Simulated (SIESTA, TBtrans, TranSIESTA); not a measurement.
# Transport through two Ir(100) faces with their outer planes 2.6 Å apart, first of a series, part 3 of 4

Aim: the trend of the conductance over a series that starts from two Ir(100) faces with their outer planes 2.6 Å apart. The current runs along the third cell vector; the first and last atoms are layers of the leads.

SIESTA 5.4.2, TranSIESTA 5.4.2 and TBtrans 5.4.2; LDA, numerical atomic orbitals (SZP), PseudoDojo norm-conserving files converted to PSML; Green functions with half-infinite leads (the session's first sound run).

So far, conductance (G₀): step 4 (transmission at zero bias, case gap 2.6 Å) 1.20; step 6 (another cell, case gap 3.1 Å) 0.771. Also open channels of the lead: step 4 2.00.

## (8) T(E) at 0 V, case gap 3.6 Å

This step: LDA, numerical atomic orbitals (SZP), PseudoDojo norm-conserving files converted to PSML; open system by non-equilibrium Green functions (TBtrans 5.4.2).

TBT.fdf

```
TS.Voltage 0 eV
%block TBT.k
  18 0 0 0.0
  0 18 0 0.0
  0 0 1 0.0
%endblock TBT.k
%block TBT.Contour.line
  from -1.02 eV to 1.02 eV
  delta 0.04 eV
  method mid-rule
%endblock TBT.Contour.line
TBT.T.Bulk true
TBT.DOS.Gf true
TBT.T.Eig 0
TBT.Elecs.Eta 0.0001 eV
%include DEV.fdf
```

Started as:

```sh
OMP_NUM_THREADS=1 mpirun -n 4 tbtrans TBT.fdf > s2.tbt0.out
```

Output:

```text
[set-up: chosen lines alone; mixer, timer, moment and ruler lines and repeats of a warning are left out throughout]
                           *  WELCOME TO TBtrans  *
reinit: Reading from file TBT.fdf
reinit: System Label: DEV
tbt: Number of transport k-points = 164
tbt: Electronic temperature (reference)             =  300.0000 K
tbt: No applied bias
tbt:           >> Electrodes <<
tbt: >> Left
tbt:   Chemical shift                               =    0.000000 eV
tbt:   Electronic temperature                       =  300.000000 K
[...]
tbt:   Chemical shift                               =    0.000000 eV
tbt:   Electronic temperature                       =  300.000000 K
tbt:   Electrode self-energy imaginary Eta          =  0.1000E-03 eV
ts:              >> TBtrans contour <<
 Left principal cell is perfect!
 Right principal cell is perfect!
Region (4): [A]-device
  [ 5 -- 8 ]
  [ 1 -- 4 ]
  [ 5 -- 7 ]
  [ 9 -- 12 ]
  [ 6 -- 8 ]
Region (3): [TRI] device region
tbt: [memory] sum of electrode and sparse: 3.548 MB
tbt: Estimated file size of DEV.TBT.nc: 5.081 MB
[...]
Currents (ensure entire Fermi function window):
Left -> Right, V [V] / I [A]:  0.00000     V /  0.00000     A
Left -> Right, V [V] / P [W]:  0.00000     V /  0.00000     W
```

It took 37 s on 4 MPI ranks of Arm Neoverse V2, shared host; peak memory 0.18 GiB.

One spin. The transmission by energy, zero at the Fermi level:

```
energy (eV)  transmission
     -1.000         0.296
     -0.880         0.385
     -0.800         0.409
     -0.760         0.358
     -0.680         0.413
     -0.640         0.406
     -0.520         0.385
     -0.400         0.424
     -0.280         0.496
     -0.160         0.514
     -0.040         0.594
      0.000         0.580
      0.040         0.593
      0.160         0.625
      0.200         0.627
      0.280         0.594
      0.400         0.574
      0.520         0.569
      0.640         0.496
      0.760         0.484
      0.880         0.439
      1.000         0.420
```

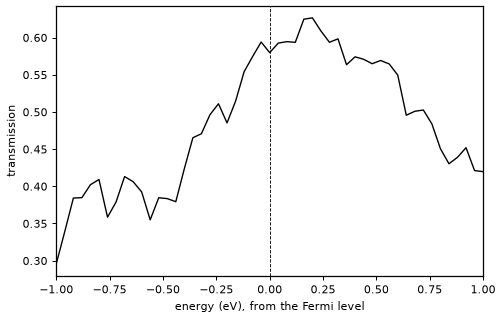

Transmission, plotted against energy.

The conductance is 0.586 G0, 0.49 times that of the case gap 2.6 Å. Per area that is a resistance of 0.00165 Ω µm², or 1.17 fΩ m² once the contact resistance of the lead's 2.011 channels (thermal mean) is taken off.

## (9) The junction at zero bias, case gap 4.1 Å

This step: LDA, numerical atomic orbitals (SZP), PseudoDojo norm-conserving files converted to PSML; open system by non-equilibrium Green functions (TranSIESTA 5.4.2).

Changed here: gap 4.1 Å.

DEV.fdf

```
SystemLabel DEV
NumberOfAtoms 12
NumberOfSpecies 1
%block ChemicalSpeciesLabel
  1 77 Ir
%endblock ChemicalSpeciesLabel
LatticeConstant 1.0 Ang
%block LatticeVectors
  2.736503 0.000000 0.000000
  0.000000 2.736503 0.000000
  0.000000 0.000000 25.385000
%endblock LatticeVectors
AtomicCoordinatesFormat Ang
%block AtomicCoordinatesAndAtomicSpecies
  0.000000 0.000000 0.967500 1
  1.368252 1.368252 2.902500 1
  0.000000 0.000000 4.837500 1
  1.368252 1.368252 6.772500 1
  0.000000 0.000000 8.707500 1
  1.368252 1.368252 10.642500 1
  0.000000 0.000000 14.742500 1
  1.368252 1.368252 16.677500 1
  0.000000 0.000000 18.612500 1
  1.368252 1.368252 20.547500 1
  0.000000 0.000000 22.482500 1
  1.368252 1.368252 24.417500 1
%endblock AtomicCoordinatesAndAtomicSpecies
XC.Functional LDA
XC.Authors PW92
PAO.BasisSize SZP
PAO.EnergyShift 0.01 Ry
PAO.SplitNorm 0.15
Mesh.Cutoff 300 Ry
ElectronicTemperature 300 K
Spin non-polarized
MaxSCFIterations 200
SCF.MustConverge true
SCF.DM.Tolerance 0.002
SCF.H.Tolerance 0.03 eV
TS.SCF.DM.Tolerance 0.0001
TS.SCF.H.Tolerance 2.205e-04 Ry
SCF.Mixer.Method Pulay
SCF.Mixer.Weight 0.05
SCF.Mixer.History 10
WriteMullikenPop 1
%block kgrid.MonkhorstPack
  10 0 0 0.0
  0 10 0 0.0
  0 0 2 0.0
%endblock kgrid.MonkhorstPack
%block TS.Elecs
  Left
  Right
%endblock TS.Elecs
%block TS.Elec.Left
  HS ELEC.TSHS
  DM-init bulk
  chemical-potential Left
  semi-inf-direction -A3
  electrode-position 1
  bulk true
  Eta 0.0001 eV
  Out-of-core true
  tbt.Out-of-core false
%endblock TS.Elec.Left
%block TS.Elec.Right
  HS ELEC.TSHS
  DM-init bulk
  chemical-potential Right
  semi-inf-direction +A3
  electrode-position end -1
  bulk true
  Eta 0.0001 eV
  Out-of-core true
  tbt.Out-of-core false
%endblock TS.Elec.Right
%block TS.ChemPots
  Left
  Right
%endblock TS.ChemPots
%block TS.ChemPot.Left
  mu V/2
  contour.eq
    begin
      C-Left
      T-Left
    end
%endblock TS.ChemPot.Left
%block TS.Contour.C-Left
  part circle
  from -120.0 eV + V/2 to -10 kT + V/2
  points 40
  method g-legendre
%endblock TS.Contour.C-Left
%block TS.Contour.T-Left
  part tail
  from prev to inf
  points 10
  method g-fermi
%endblock TS.Contour.T-Left
%block TS.ChemPot.Right
  mu -V/2
  contour.eq
    begin
      C-Right
      T-Right
    end
%endblock TS.ChemPot.Right
%block TS.Contour.C-Right
  part circle
  from -120.0 eV - V/2 to -10 kT - V/2
  points 40
  method g-legendre
%endblock TS.Contour.C-Right
%block TS.Contour.T-Right
  part tail
  from prev to inf
  points 10
  method g-fermi
%endblock TS.Contour.T-Right
TS.Elecs.Neglect.Principal true
TS.Contours.Eq.Pole 2.5 eV
%block TS.Contours.nEq
  neq
%endblock TS.Contours.nEq
%block TS.Contour.nEq.neq
  part line
  from -|V|/2 - 5 kT to |V|/2 + 5 kT
  delta 0.02 eV
  method mid-rule
%endblock TS.Contour.nEq.neq
Diag.ParallelOverK true
SaveElectrostaticPotential true
DM.UseSaveDM true
SolutionMethod transiesta
TS.Voltage 0 eV
TS.SCF.dQ.Converge false
TS.Contours.nEq.Eta 0.005 eV
```

Started as:

```sh
OMP_NUM_THREADS=1 mpirun -n 4 siesta DEV.fdf > s3.scf0.out
```

Output:

```text
[...]
initatomlists: Number of atoms, orbitals, and projectors:     12   156   384
siesta: k-grid: Number of k-points = 116
ts: Voltage                                         =    0.0000 Volts
Attempting to read DM, EDM from TSDE file... Failed...
Attempting to read DM from file... Failed...
InitMesh: MESH = 30 x 30 x 270 = 243000
[...]
iscf     Eharris(eV)        E_KS(eV)     FreeEng(eV)     dDmax    Ef(eV) dHmax(eV)
[...]
ts-scf:   11   -45813.984807   -45813.986075   -45813.986075  0.000080 -1.463709  0.075622
[...]
ts-scf:   13   -45813.983511   -45813.980426   -45813.980426  0.000090 -1.463709  0.004244
ts-q:    66.971    66.958     1.034    66.958     1.034 -0.363E-02
ts-scf:   14   -45813.980817   -45813.980609   -45813.980609  0.000010 -1.463709  0.000484
[...]
SCF Convergence by DM+H criterion
max |DM_out - DM_in|         :     0.0000099610
max |H_out - H_in|      (eV) :     0.0004837776
     Q(TS) - Q(dev)          :    -0.0036344545
SCF cycle converged after 14 iterations
Total charge                  [Q]  :    203.99637
Excess charge                [dQ]  : -3.63445E-03
siesta:         Total =  -37510.467180
siesta:         Fermi =      -1.463709
Job completed
```

Elapsed: 45 s, on 4 MPI ranks; peak memory 0.73 GiB.

The potential energy less E_F, planar mean oscillates, so the rows of the table below give means over windows of 1.97 Å about each position, cut where the curve ends. Its maxima inside the range that stand out by 2 % of the span (Å: eV): 2.0: -4.64, 3.9: -4.60, 5.8: -4.65, 7.7: -4.67, 9.7: -4.38, 12.7: 3.80, 15.7: -4.38, 17.7: -4.67, 19.6: -4.65, 21.5: -4.60, 23.4: -4.64. Its minima: 0.9: -33.2, 2.9: -33.3, 4.8: -33.1, 6.8: -33.4, 8.7: -33.1, 10.6: -32.7, 14.8: -32.7, 16.6: -33.1, 18.6: -33.4, 20.6: -33.1, 22.5: -33.3, 24.4: -33.2.

Electrostatic, planar mean. Potential energy less E_F, planar mean against z; means over each step:

```
z (Å)  potential energy less E_F, planar mean (eV)
 0.98                                        -17.3
 2.96                                        -17.3
 4.93                                        -17.3
 6.90                                        -17.3
 8.87                                        -17.2
10.84                                        -15.6
12.80                                         3.01
14.78                                        -16.2
16.75                                        -17.3
18.71                                        -17.3
20.69                                        -17.3
22.66                                        -17.3
24.62                                        -19.6
```

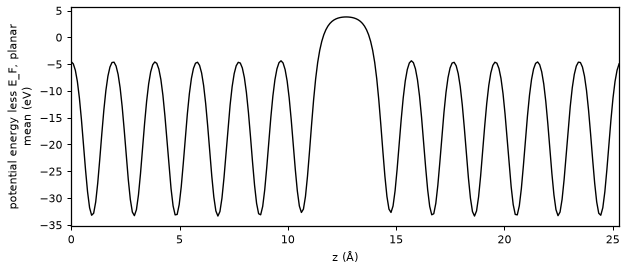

Potential energy less E_F, planar mean against z.

The open region is not held to a fixed charge; it ends 0.0036 electron under neutrality, which is small. The largest force on an atom between the electrode layers and over 3 Å from them is 1.8 eV/Å, so this geometry lies well off its minimum at this level.

## (10) T(E) at 0 V, case gap 4.1 Å

This step: LDA, numerical atomic orbitals (SZP), PseudoDojo norm-conserving files converted to PSML; open system by non-equilibrium Green functions (TBtrans 5.4.2).

TBT.fdf is that of step 8.

Started as:

```sh
OMP_NUM_THREADS=1 mpirun -n 4 tbtrans TBT.fdf > s3.tbt0.out
```

Output:

```text
[set-up: chosen lines alone; mixer, timer, moment and ruler lines and repeats of a warning are left out throughout]
                           *  WELCOME TO TBtrans  *
reinit: Reading from file TBT.fdf
reinit: System Label: DEV
tbt: Number of transport k-points = 164
tbt: Electronic temperature (reference)             =  300.0000 K
tbt: No applied bias
tbt:           >> Electrodes <<
tbt: >> Left
tbt:   Chemical shift                               =    0.000000 eV
tbt:   Electronic temperature                       =  300.000000 K
[...]
tbt:   Chemical shift                               =    0.000000 eV
tbt:   Electronic temperature                       =  300.000000 K
tbt:   Electrode self-energy imaginary Eta          =  0.1000E-03 eV
ts:              >> TBtrans contour <<
 Left principal cell is perfect!
 Right principal cell is perfect!
Region (4): [A]-device
  [ 5 -- 8 ]
  [ 1 -- 4 ]
  [ 5 -- 6 ]
  [ 9 -- 12 ]
  [ 7 -- 8 ]
Region (3): [TRI] device region
tbt: [memory] sum of electrode and sparse: 3.475 MB
tbt: Estimated file size of DEV.TBT.nc: 5.081 MB
[...]
Currents (ensure entire Fermi function window):
Left -> Right, V [V] / I [A]:  0.00000     V /  0.00000     A
Left -> Right, V [V] / P [W]:  0.00000     V /  0.00000     W
```

The job ended after 36 s (4 MPI ranks; peak memory 0.19 GiB).

One spin. Transmission against energy, zero at the Fermi level:

```
energy (eV)  transmission
     -1.000         0.262
     -0.880         0.290
     -0.800         0.317
     -0.760         0.292
     -0.640         0.308
     -0.520         0.311
     -0.480         0.314
     -0.400         0.316
     -0.280         0.337
     -0.160         0.378
     -0.040         0.369
      0.000         0.348
      0.040         0.384
      0.160         0.324
      0.280         0.307
      0.400         0.294
      0.520         0.274
      0.640         0.251
      0.760         0.242
      0.880         0.231
      1.000         0.228
```

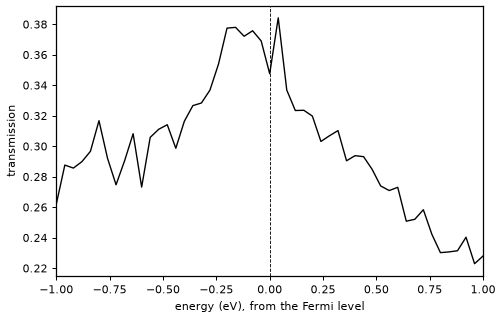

Transmission against energy.

The conductance is 0.362 G0, 0.30 times that of the case gap 2.6 Å. Per area that is a resistance of 0.00267 Ω µm², or 2.19 fΩ m² once the contact resistance of the lead's 2.011 channels (thermal mean) is taken off.

## (11) Self-consistent junction, 0 V, case gap 4.6 Å

This step: LDA, numerical atomic orbitals (SZP), PseudoDojo norm-conserving files converted to PSML; open system by non-equilibrium Green functions (TranSIESTA 5.4.2).

Changed here: gap 4.6 Å.

Edit DEV.fdf of step 9 so:

```diff
@@ -10,3 +10,3 @@
   0.000000 2.736503 0.000000
-  0.000000 0.000000 25.385000
+  0.000000 0.000000 25.885000
 %endblock LatticeVectors
@@ -20,8 +20,8 @@
   1.368252 1.368252 10.642500 1
-  0.000000 0.000000 14.742500 1
-  1.368252 1.368252 16.677500 1
-  0.000000 0.000000 18.612500 1
-  1.368252 1.368252 20.547500 1
-  0.000000 0.000000 22.482500 1
-  1.368252 1.368252 24.417500 1
+  0.000000 0.000000 15.242500 1
+  1.368252 1.368252 17.177500 1
+  0.000000 0.000000 19.112500 1
+  1.368252 1.368252 21.047500 1
+  0.000000 0.000000 22.982500 1
+  1.368252 1.368252 24.917500 1
 %endblock AtomicCoordinatesAndAtomicSpecies
```

Started as:

```sh
OMP_NUM_THREADS=1 mpirun -n 4 siesta DEV.fdf > s4.scf0.out
```

Output:

```text
[...]
initatomlists: Number of atoms, orbitals, and projectors:     12   156   384
siesta: k-grid: Number of k-points = 116
ts: Voltage                                         =    0.0000 Volts
Attempting to read DM, EDM from TSDE file... Failed...
Attempting to read DM from file... Failed...
InitMesh: MESH = 30 x 30 x 270 = 243000
[...]
iscf     Eharris(eV)        E_KS(eV)     FreeEng(eV)     dDmax    Ef(eV) dHmax(eV)
[...]
ts-scf:    8   -45813.518754   -45813.648185   -45813.648185  0.004919 -1.463018  0.347814
[...]
mix: Pulay -- inversion failed, > SVD [rank/size] 5 / 9
ts-q:    66.969    66.958     1.035    66.958     1.035 -0.346E-02
ts-scf:   11   -45813.667919   -45813.667273   -45813.667273  0.000021 -1.463018  0.000919
[...]
SCF Convergence by DM+H criterion
max |DM_out - DM_in|         :     0.0000210232
max |H_out - H_in|      (eV) :     0.0009191153
     Q(TS) - Q(dev)          :    -0.0034648719
SCF cycle converged after 11 iterations
Total charge                  [Q]  :    203.99654
Excess charge                [dQ]  : -3.46487E-03
siesta:         Total =  -37510.153844
siesta:         Fermi =      -1.463018
Job completed
```

It took 40 s on 4 MPI ranks; peak memory 0.73 GiB.

The potential energy less E_F, planar mean oscillates, so the rows of the table below give means over windows of 1.92 Å about each position, cut where the curve ends. Its maxima inside the range that stand out by 2 % of the span (Å: eV): 1.9: -4.58, 3.8: -4.64, 5.8: -4.70, 7.8: -4.65, 9.7: -4.37, 12.9: 3.52, 16.2: -4.37, 18.1: -4.65, 20.0: -4.70, 22.1: -4.64, 24.0: -4.58. Its minima: 1.0: -33.3, 2.9: -33.2, 4.8: -33.1, 6.8: -33.2, 8.7: -33.2, 10.6: -32.7, 15.2: -32.7, 17.2: -33.2, 19.1: -33.2, 21.1: -33.1, 23.0: -33.2, 24.9: -33.3.

Electrostatic, planar mean. The potential energy less E_F, planar mean by z; means over each step:

```
z (Å)  potential energy less E_F, planar mean (eV)
 0.96                                        -17.6
 2.88                                        -17.6
 4.80                                        -17.6
 6.72                                        -17.6
 8.64                                        -17.6
10.56                                        -16.7
12.48                                         2.79
14.40                                        -8.88
16.32                                        -17.2
18.24                                        -17.4
20.16                                        -17.4
22.08                                        -17.4
24.00                                        -17.4
```

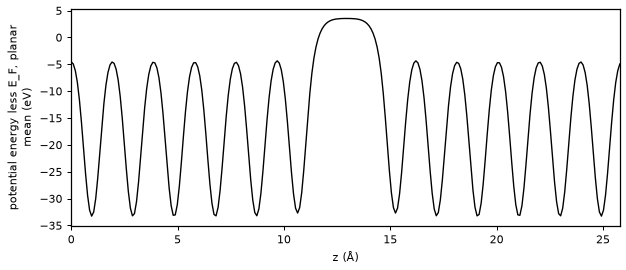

Potential energy less E_F, planar mean, plotted against z.

The open region is not held to a fixed charge; it ends 0.0035 electron under neutrality, which is small. The largest force on an atom between the electrode layers and over 3 Å from them is 2.3 eV/Å, so this geometry lies well off its minimum at this level.

## (12) T(E) at 0 V, case gap 4.6 Å

This step: LDA, numerical atomic orbitals (SZP), PseudoDojo norm-conserving files converted to PSML; open system by non-equilibrium Green functions (TBtrans 5.4.2).

TBT.fdf is that of step 10.

Started as:

```sh
OMP_NUM_THREADS=1 mpirun -n 4 tbtrans TBT.fdf > s4.tbt0.out
```

Output:

```text
[set-up: chosen lines alone; mixer, timer, moment and ruler lines and repeats of a warning are left out throughout]
                           *  WELCOME TO TBtrans  *
reinit: Reading from file TBT.fdf
reinit: System Label: DEV
tbt: Number of transport k-points = 164
tbt: Electronic temperature (reference)             =  300.0000 K
tbt: No applied bias
tbt:           >> Electrodes <<
tbt: >> Left
tbt:   Chemical shift                               =    0.000000 eV
tbt:   Electronic temperature                       =  300.000000 K
[...]
tbt:   Chemical shift                               =    0.000000 eV
tbt:   Electronic temperature                       =  300.000000 K
tbt:   Electrode self-energy imaginary Eta          =  0.1000E-03 eV
ts:              >> TBtrans contour <<
 Left principal cell is perfect!
 Right principal cell is perfect!
Region (4): [A]-device
  [ 5 -- 8 ]
  [ 1 -- 4 ]
  [ 5 -- 6 ]
  [ 9 -- 12 ]
  [ 7 -- 8 ]
Region (4): [TRI] device region
tbt: [memory] sum of electrode and sparse: 3.463 MB
tbt: Estimated file size of DEV.TBT.nc: 5.081 MB
[...]
Currents (ensure entire Fermi function window):
Left -> Right, V [V] / I [A]:  0.00000     V /  0.00000     A
Left -> Right, V [V] / P [W]:  0.00000     V /  0.00000     W
```

Wall time 36 s (4 MPI ranks); peak memory 0.2 GiB.

One spin. The transmission by energy, zero at the Fermi level:

```
energy (eV)  transmission
     -1.000         0.111
     -0.880         0.188
     -0.840         0.174
     -0.760         0.169
     -0.680         0.168
     -0.560         0.178
     -0.520         0.173
     -0.400         0.163
     -0.240         0.163
     -0.080         0.118
      0.000         0.117
      0.080         0.111
      0.240        0.0957
      0.400        0.0892
      0.520        0.0829
      0.680        0.0795
      0.840        0.0712
      1.000        0.0713
```

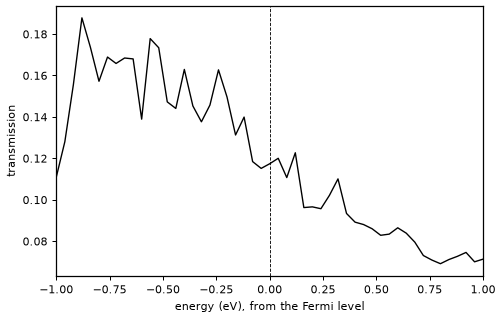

Transmission against energy.

The conductance is 0.118 G0, 0.098 times that of the case gap 2.6 Å. Per area that is a resistance of 0.00822 Ω µm², or 7.74 fΩ m² once the contact resistance of the lead's 2.011 channels (thermal mean) is taken off.

(Continued in part 4 of 4.)

[Logs are printed without paths, hosts, clocks, repeated set-up lines and the standing remarks that a program may print on its own settings, such as how far it seeks lower states.]

[Hosts, paths, dates, database ids (printed as entryN), source tags and the programs' standing remarks are cut or masked in the printed files.]

[The hand estimate by Mott's formula is printed only where it lies within 25 % of the full integral.]
